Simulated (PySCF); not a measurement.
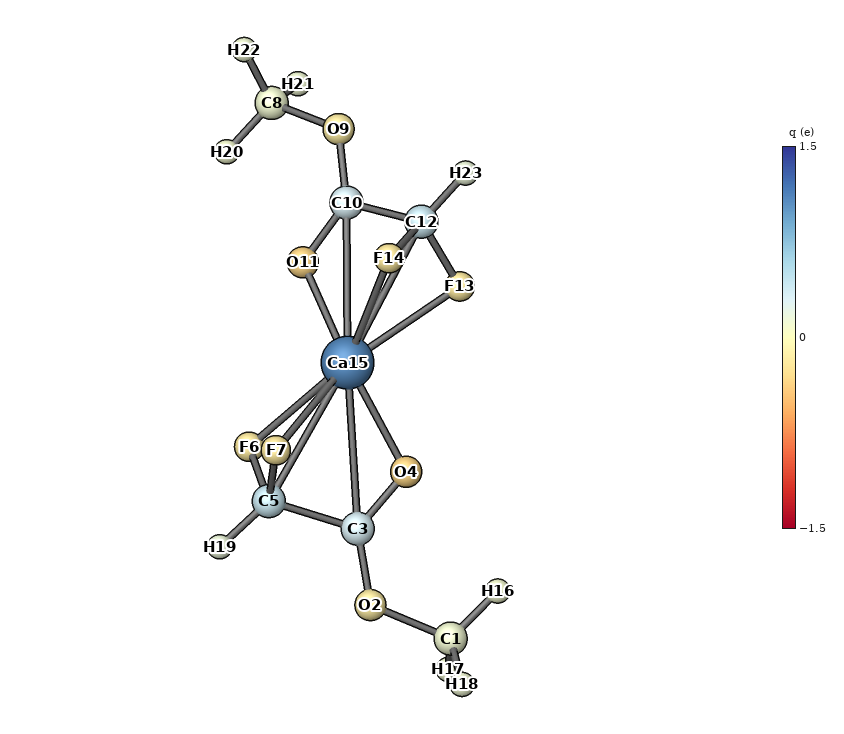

Atoms are coloured by their Mulliken charges. The species has charge +2 and is a spin singlet. The computed structure is the end point of a GFN2-xTB optimisation. No frequency run is at hand to confirm it as a minimum. Properties computed with CAM-B3LYP/def2-SVP, gas phase (PySCF 2.14.0).

List the Mulliken charges.

```tsv
atom	value (e)
C1	0.11
O2	−0.16
C3	0.32
O4	−0.35
C5	0.41
F6	−0.18
F7	−0.20
C8	0.11
O9	−0.16
C10	0.32
O11	−0.35
C12	0.41
F13	−0.18
F14	−0.20
Ca15	1.07
H16	0.10
H17	0.12
H18	0.12
H19	0.16
H20	0.10
H21	0.12
H22	0.13
H23	0.16
```

Mulliken values depend strongly on the basis set and can even reverse the polarity of a bond. The geometry is semi-empirical. Around Ca such bond lengths and angles can be off by a tenth of an ångström or more and by several degrees, and values that hang on the shape move with them.

The TDDFT CAM-B3LYP/def2-SVP run behind this (23 atoms in its input) needed 2.3 min (wall time) on one thread of Arm Neoverse N1, with a peak memory of 0.64 GiB. The host was shared with other jobs, which can slow a run.
